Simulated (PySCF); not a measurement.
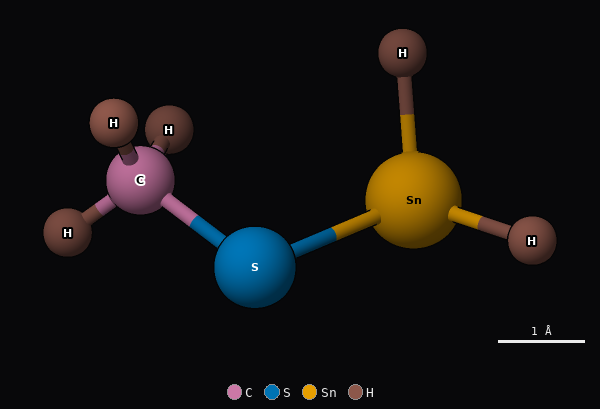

*The structure as given in the input (ball-and-stick view, seen at a tilt). Sticks mark near contacts.*

Bond lengths as drawn: C–H 1.09 Å, C–S 1.81 Å, H–Sn 1.72 to 1.73 Å and S–Sn 2.40 Å.

**Saddle-point search of CH5SSn (part 1 of 2)**

System: CH5SSn, multiplicity 2.
Method: HF/DZVP, UHF (PySCF 2.14.0).

### What the program printed
```
WARN: HOMO -0.150820090938243 >= LUMO -0.150820090938243

converged SCF energy = -6460.37807015197  <S^2> = 0.75540951  2S+1 = 2.0054022

#|     Arguments passed to driver run_optimizer():      |#
customengine              <pyscf.geomopt.geometric_solver.PySCFEngine object>
maxiter                   60
transition                True
----------------------------------------------------------
 Transition state optimization requested.
Custom engine selected.
Requested bond order-based connectivity but it is not available in the current engine
Bonds will be generated from interatomic distances less than 1.20 times sum of covalent radii
24 internal coordinates being used (instead of 24 Cartesians)
Internal coordinate system (atoms numbered from 1):
Distance 1-2
Distance 1-4
Distance 1-5
Distance 1-6
Distance 2-3
Distance 3-7
Distance 3-8
Angle 2-1-4
Angle 2-1-5
Angle 2-1-6
Angle 4-1-5
Angle 4-1-6
Angle 5-1-6
Angle 1-2-3
Angle 2-3-7
Angle 2-3-8
Angle 7-3-8
Dihedral 4-1-2-3
Dihedral 5-1-2-3
Dihedral 6-1-2-3
Dihedral 1-2-3-7
Dihedral 1-2-3-8
Translation-X 1-8
Translation-Y 1-8
Translation-Z 1-8
Rotation-A 1-8
Rotation-B 1-8
Rotation-C 1-8
<class 'geometric.internal.Distance'> : 7
<class 'geometric.internal.Angle'> : 10
<class 'geometric.internal.Dihedral'> : 5
<class 'geometric.internal.TranslationX'> : 1
<class 'geometric.internal.TranslationY'> : 1
<class 'geometric.internal.TranslationZ'> : 1
<class 'geometric.internal.RotationA'> : 1
<class 'geometric.internal.RotationB'> : 1
<class 'geometric.internal.RotationC'> : 1
> ===== Optimization Info: ====
> Job type: Transition state optimization
> Maximum number of optimization cycles: 60
> Initial / maximum trust radius (Angstrom): 0.010 / 0.030
> Convergence Criteria:
> Will converge when all 5 criteria are reached:
>  |Delta-E| < 1.00e-06
>  RMS-Grad  < 3.00e-04
>  Max-Grad  < 4.50e-04
>  RMS-Disp  < 1.20e-03
>  Max-Disp  < 1.80e-03
> === End Optimization Info ===

Geometry optimization cycle 1
Cartesian coordinates (Angstrom)
 Atom        New coordinates             dX        dY        dZ
   C  -0.678900   1.155500  -0.442600    0.000000  0.000000  0.000000
   S  -0.981300  -0.130400   0.801600    0.000000  0.000000  0.000000
  Sn   0.670700  -1.758700   0.179000    0.000000  0.000000  0.000000
   H  -1.602538   1.446308  -0.942072    0.000000  0.000000  0.000000
   H   0.055797   0.831950  -1.179679    0.000000  0.000000  0.000000
   H  -0.284449   2.020206   0.091404    0.000000  0.000000  0.000000
   H   2.127300  -0.872500  -0.120900    0.000000  0.000000  0.000000
   H   0.859000  -2.745600   1.579100    0.000000  0.000000 -0.000000

WARN: Mole.unit (angstrom) is changed to Bohr

converged SCF energy = -6460.37807015201  <S^2> = 0.75540967  2S+1 = 2.0054024
--------------- UHF_Scanner gradients ---------------
         x                y                z
0 C    -0.0054794620    -0.0139296068     0.0024788532
1 S     0.0098073645     0.0016068954    -0.0040971216
2 Sn    -0.0028631487     0.0064821175     0.0009772044
3 H    -0.0057078487     0.0050265749    -0.0029003007
4 H     0.0069922926    -0.0056635586    -0.0028286896
5 H     0.0016185396     0.0038180956     0.0076549904
6 H    -0.0036796711    -0.0013390343     0.0017403516
7 H    -0.0006880662     0.0039985163    -0.0030252878
----------------------------------------------
cycle 1: E = -6460.37807015  dE = -6460.38  norm(grad) = 0.0259215
>> Using Hessian data provided via params...
>> Initial Cartesian Hessian Eigenvalues
Hessian Eigenvalues:  -2.086e-03 -9.738e-04 -8.033e-04 -4.883e-05 -1.964e-08 -4.051e-09  4.421e-09
 3.141e-03  5.743e-03  2.056e-02  2.987e-02  4.380e-02    .....    6.330e-01  8.908e-01  9.121e-01

== Summary of harmonic free energy analysis ==
Note: Rotational symmetry is set to 1 regardless of true symmetry
1 Imaginary Frequencies (cm^-1): 126.779i
Note: Free energy does not include contribution from imaginary mode(s)

Free energy contributions calculated at @ 300.00 K:
Zero-point vibrational energy:                                   34.4028 kcal/mol
H   (Trans + Rot + Vib = Tot):   1.4904 +   0.8942 +   1.2689 =   3.6535 kcal/mol
S   (Trans + Rot + Vib = Tot):  41.3183 +  26.2106 +   6.6875 =  74.2164 cal/mol/K
TS  (Trans + Rot + Vib = Tot):  12.3955 +   7.8632 +   2.0063 =  22.2649 kcal/mol

Ground State Electronic Energy    : E0                        = -6460.37807015 au (  -4053948.4450 kcal/mol)
Free Energy Correction (Harmonic) : ZPVE + [H-TS]_T,R,V       =     0.02516524 au (        15.7914 kcal/mol)
Gibbs Free Energy (Harmonic)      : E0 + ZPVE + [H-TS]_T,R,V  = -6460.35290491 au (  -4053932.6536 kcal/mol)

Step    0 : Gradient = 9.165e-03/1.517e-02 (rms/max) Energy = -6460.3780701520
Hessian Eigenvalues:  -3.509e-03 -1.154e-07 -8.280e-08 -5.926e-08 -3.344e-08  8.573e-08  1.437e-07
 4.226e-03  7.464e-02  9.304e-02  9.405e-02  9.867e-02    .....    3.571e-01  3.598e-01  3.661e-01

Geometry optimization cycle 2
Cartesian coordinates (Angstrom)
 Atom        New coordinates             dX        dY        dZ
   C  -0.680353   1.160859  -0.443402   -0.001453  0.005359 -0.000802
   S  -0.977609  -0.129554   0.801058    0.003691  0.000846 -0.000542
  Sn   0.672738  -1.764796   0.181777    0.002038 -0.006096  0.002777
   H  -1.604514   1.442928  -0.943219   -0.001976 -0.003380 -0.001147
   H   0.056049   0.845061  -1.179398    0.000252  0.013111  0.000281
   H  -0.293657   2.028346   0.088375   -0.009208  0.008140 -0.003029
   H   2.132906  -0.884016  -0.122553    0.005606 -0.011516 -0.001653
   H   0.860051  -2.752064   1.583215    0.001051 -0.006464  0.004115
converged SCF energy = -6460.37842797146  <S^2> = 0.75540935  2S+1 = 2.0054021
--------------- UHF_Scanner gradients ---------------
         x                y                z
0 C    -0.0049570695    -0.0124572433     0.0016265377
1 S     0.0090203973     0.0010566336    -0.0034647583
2 Sn    -0.0026764588     0.0058652154     0.0010244353
3 H    -0.0047285687     0.0046223397    -0.0024400541
4 H     0.0060511543    -0.0047296152    -0.0021774118
5 H     0.0012971232     0.0031968866     0.0066093142
6 H    -0.0034323756    -0.0012057053     0.0016322753
7 H    -0.0005742022     0.0036514885    -0.0028103384
----------------------------------------------
cycle 2: E = -6460.37842797  dE = -0.000357819  norm(grad) = 0.0229337
Step    1 : Displace = 9.156e-03/1.312e-02 (rms/max) Trust = 1.000e-02 (=) Grad = 8.108e-03/1.351e-02 (rms/max) E (change) = -6460.3784279715 (-3.578e-04) Quality = 1.000
Hessian Eigenvalues:  -3.101e-03 -1.193e-07 -8.559e-08 -5.928e-08 -3.926e-08  8.383e-08  1.370e-07
 4.225e-03  7.464e-02  9.303e-02  9.401e-02  9.867e-02    .....    3.571e-01  3.598e-01  3.664e-01

Geometry optimization cycle 3
Cartesian coordinates (Angstrom)
 Atom        New coordinates             dX        dY        dZ
   C  -0.682453   1.168628  -0.444486   -0.002099  0.007769 -0.001084
   S  -0.972541  -0.128204   0.800055    0.005067  0.001351 -0.001002
  Sn   0.675897  -1.773322   0.185722    0.003160 -0.008526  0.003945
   H  -1.607574   1.438052  -0.944620   -0.003060 -0.004876 -0.001401
   H   0.056111   0.863588  -1.179285    0.000063  0.018527  0.000112
   H  -0.306598   2.040037   0.084122   -0.012941  0.011691 -0.004253
   H   2.141477  -0.900619  -0.124734    0.008570 -0.016603 -0.002181
   H   0.861294  -2.761397   1.589080    0.001242 -0.009334  0.005865
converged SCF energy = -6460.37886742931  <S^2> = 0.7554096  2S+1 = 2.0054023
--------------- UHF_Scanner gradients ---------------
         x                y                z
0 C    -0.0042300774    -0.0103849603     0.0005629745
1 S     0.0078575419     0.0003763663    -0.0026346341
2 Sn    -0.0024003444     0.0049768246     0.0010552861
3 H    -0.0034392650     0.0040427423    -0.0018095559
4 H     0.0047779963    -0.0035037546    -0.0013331296
5 H     0.0008954299     0.0023638298     0.0051788090
6 H    -0.0030447734    -0.0010100864     0.0014593817
7 H    -0.0004165080     0.0031390384    -0.0024791317
----------------------------------------------
cycle 3: E = -6460.37886743  dE = -0.000439458  norm(grad) = 0.0188854
Step    2 : Displace = 1.309e-02/1.881e-02 (rms/max) Trust = 1.414e-02 (+) Grad = 6.677e-03/1.123e-02 (rms/max) E (change) = -6460.3788674293 (-4.395e-04) Quality = 0.999
Hessian Eigenvalues:  -2.178e-03 -1.179e-07 -8.468e-08 -5.926e-08 -3.797e-08  8.417e-08  1.382e-07
 4.223e-03  7.465e-02  9.298e-02  9.392e-02  9.868e-02    .....    3.571e-01  3.597e-01  3.669e-01

Geometry optimization cycle 4
Cartesian coordinates (Angstrom)
 Atom        New coordinates             dX        dY        dZ
   C  -0.685678   1.180351  -0.445968   -0.003225  0.011723 -0.001482
   S  -0.965826  -0.126033   0.797756    0.006716  0.002171 -0.002300
  Sn   0.681488  -1.785297   0.191491    0.005591 -0.011975  0.005770
   H  -1.612990   1.431175  -0.945572   -0.005415 -0.006877 -0.000952
   H   0.054778   0.890028  -1.180468   -0.001333  0.026440 -0.001182
   H  -0.324441   2.057208   0.077975   -0.017843  0.017170 -0.006148
   H   2.155917  -0.925259  -0.127041    0.014440 -0.024640 -0.002307
   H   0.862365  -2.775410   1.597681    0.001071 -0.014013  0.008601
converged SCF energy = -6460.37937556646  <S^2> = 0.75541226  2S+1 = 2.005405
--------------- UHF_Scanner gradients ---------------
         x                y                z
0 C    -0.0031867477    -0.0074101342    -0.0005878709
1 S     0.0060153823    -0.0003514164    -0.0015834655
2 Sn    -0.0019572050     0.0036379452     0.0010028717
3 H    -0.0018452446     0.0031518278    -0.0009724083
4 H     0.0031097069    -0.0019612769    -0.0003411048
5 H     0.0004430750     0.0013068253     0.0032522178
6 H    -0.0023805148    -0.0007114190     0.0011539520
7 H    -0.0001984521     0.0023376482    -0.0019241919
----------------------------------------------
cycle 4: E = -6460.37937557  dE = -0.000508137  norm(grad) = 0.0133943
Step    3 : Displace = 1.916e-02/2.866e-02 (rms/max) Trust = 2.000e-02 (+) Grad = 4.736e-03/8.088e-03 (rms/max) E (change) = -6460.3793755665 (-5.081e-04) Quality = 0.997
Hessian Eigenvalues:  -1.006e-03 -1.160e-07 -8.329e-08 -5.926e-08 -3.430e-08  8.459e-08  1.429e-07
 4.219e-03  7.467e-02  9.281e-02  9.389e-02  9.869e-02    .....    3.570e-01  3.596e-01  3.674e-01

Geometry optimization cycle 5
Cartesian coordinates (Angstrom)
 Atom        New coordinates             dX        dY        dZ
   C  -0.690337   1.198147  -0.447192   -0.004659  0.017796 -0.001225
   S  -0.957334  -0.121477   0.793558    0.008492  0.004556 -0.004197
  Sn   0.691542  -1.800842   0.199202    0.010054 -0.015545  0.007711
   H  -1.622520   1.419363  -0.945660   -0.009530 -0.011812 -0.000087
   H   0.051124   0.926253  -1.183758   -0.003655  0.036224 -0.003290
   H  -0.349332   2.083365   0.070029   -0.024891  0.026158 -0.007946
   H   2.181425  -0.962367  -0.130090    0.025509 -0.037108 -0.003049
   H   0.861049  -2.795681   1.609766   -0.001316 -0.020270  0.012085
converged SCF energy = -6460.37984033874  <S^2> = 0.75542657  2S+1 = 2.0054192
--------------- UHF_Scanner gradients ---------------
         x                y                z
0 C    -0.0015949560    -0.0033238966    -0.0010325441
1 S     0.0029365947    -0.0006366947    -0.0005303772
2 Sn    -0.0011532756     0.0016577037     0.0006583541
3 H    -0.0004143399     0.0016294068    -0.0001128223
4 H     0.0012590319    -0.0004330462     0.0003385704
5 H     0.0001012555     0.0003035502     0.0010502272
6 H    -0.0011783267    -0.0002731407     0.0005732425
7 H     0.0000440161     0.0010761174    -0.0009446505
----------------------------------------------
cycle 5: E = -6460.37984034  dE = -0.000464772  norm(grad) = 0.00618515
Step    4 : Displace = 2.824e-02/4.514e-02 (rms/max) Trust = 2.828e-02 (+) Grad = 2.187e-03/3.829e-03 (rms/max) E (change) = -6460.3798403387 (-4.648e-04) Quality = 0.990
Hessian Eigenvalues:  -4.240e-05 -1.073e-07 -7.332e-08 -5.919e-08  4.155e-09  8.867e-08  2.095e-07
 4.218e-03  7.470e-02  9.238e-02  9.411e-02  9.870e-02    .....    3.570e-01  3.595e-01  3.675e-01

Geometry optimization cycle 6
Cartesian coordinates (Angstrom)
 Atom        New coordinates             dX        dY        dZ
   C  -0.692370   1.213249  -0.445177   -0.002032  0.015101  0.002015
   S  -0.943527  -0.110949   0.798035    0.013807  0.010528  0.004477
  Sn   0.695030  -1.813471   0.202307    0.003487 -0.012629  0.003104
   H  -1.624377   1.393244  -0.958689   -0.001857 -0.026119 -0.013029
   H   0.064652   0.961097  -1.171946    0.013528  0.034845  0.011812
   H  -0.388608   2.112908   0.068232   -0.039276  0.029542 -0.001796
   H   2.199027  -1.001066  -0.145342    0.017601 -0.038699 -0.015252
   H   0.855829  -2.808288   1.618471   -0.005220 -0.012607  0.008706
converged SCF energy = -6460.37997327478  <S^2> = 0.75545949  2S+1 = 2.0054521
--------------- UHF_Scanner gradients ---------------
         x                y                z
0 C    -0.0003467741    -0.0007781815    -0.0003372878
1 S     0.0005941624    -0.0003538331    -0.0001806360
2 Sn    -0.0003297192     0.0003109304     0.0002971458
3 H    -0.0001590067     0.0004560701     0.0000574230
4 H     0.0003327600     0.0000383882     0.0000886380
5 H     0.0000956265     0.0001283204     0.0001646205
6 H    -0.0002872562    -0.0000388759     0.0001138489
7 H     0.0001002072     0.0002371813    -0.0002037524
----------------------------------------------
cycle 6: E = -6460.37997327  dE = -0.000132936  norm(grad) = 0.00150276
Step    5 : Displace = 3.131e-02/4.911e-02 (rms/max) Trust = 3.000e-02 (+) Grad = 5.313e-04/9.163e-04 (rms/max) E (change) = -6460.3799732748 (-1.329e-04) Quality = 0.954
Hessian Eigenvalues:  -1.536e-03 -1.034e-07 -6.744e-08 -5.915e-08  5.001e-08  9.628e-08  3.488e-06
 4.222e-03  7.468e-02  9.243e-02  9.392e-02  9.868e-02    .....    3.570e-01  3.595e-01  3.667e-01

Geometry optimization cycle 7
Cartesian coordinates (Angstrom)
 Atom        New coordinates             dX        dY        dZ
   C  -0.697657   1.215015  -0.449000   -0.005288  0.001766 -0.003823
   S  -0.936742  -0.107366   0.798862    0.006785  0.003582  0.000826
  Sn   0.711171  -1.803528   0.202301    0.016141  0.009943 -0.000006
   H  -1.641509   1.403815  -0.936585   -0.017132  0.010571  0.022104
   H   0.031643   0.949839  -1.198888   -0.033008 -0.011258 -0.026942
   H  -0.367386   2.111288   0.052790    0.021222 -0.001620 -0.015442
   H   2.228039  -0.997754  -0.107813    0.029012  0.003312  0.037529
   H   0.838095  -2.824586   1.604220   -0.017734 -0.016299 -0.014252
converged SCF energy = -6460.37998879667  <S^2> = 0.75543972  2S+1 = 2.0054323
--------------- UHF_Scanner gradients ---------------
         x                y                z
0 C     0.0000691528     0.0000520059     0.0000822540
1 S     0.0000347082    -0.0000830319    -0.0000637834
2 Sn    -0.0001131755     0.0001150036     0.0000611688
3 H     0.0000306491    -0.0000353295    -0.0000172184
4 H     0.0000123998    -0.0000361871    -0.0000069070
5 H    -0.0000294122    -0.0000421459    -0.0000020774
6 H    -0.0000235204     0.0000186948    -0.0000487105
7 H     0.0000191982     0.0000109900    -0.0000047261
----------------------------------------------
cycle 7: E = -6460.3799888  dE = -1.55219e-05  norm(grad) = 0.000258115
Step    6 : Displace = 2.965e-02/4.662e-02 (rms/max) Trust = 3.000e-02 (=) Grad = 9.126e-05/1.726e-04 (rms/max) E (change) = -6460.3799887967 (-1.552e-05) Quality = 0.636
Hessian Eigenvalues:  -2.321e-03 -1.032e-07 -6.595e-08 -5.825e-08  5.777e-08  9.830e-08  3.488e-06
 3.596e-03  7.470e-02  9.215e-02  9.404e-02  9.868e-02    .....    3.570e-01  3.595e-01  3.667e-01
```

The PySCF run behind this (8 atoms in its input) took 3.7 min of wall time on one thread of Intel Xeon Platinum 8375C (Ice Lake). The host was shared, so the time is rough.
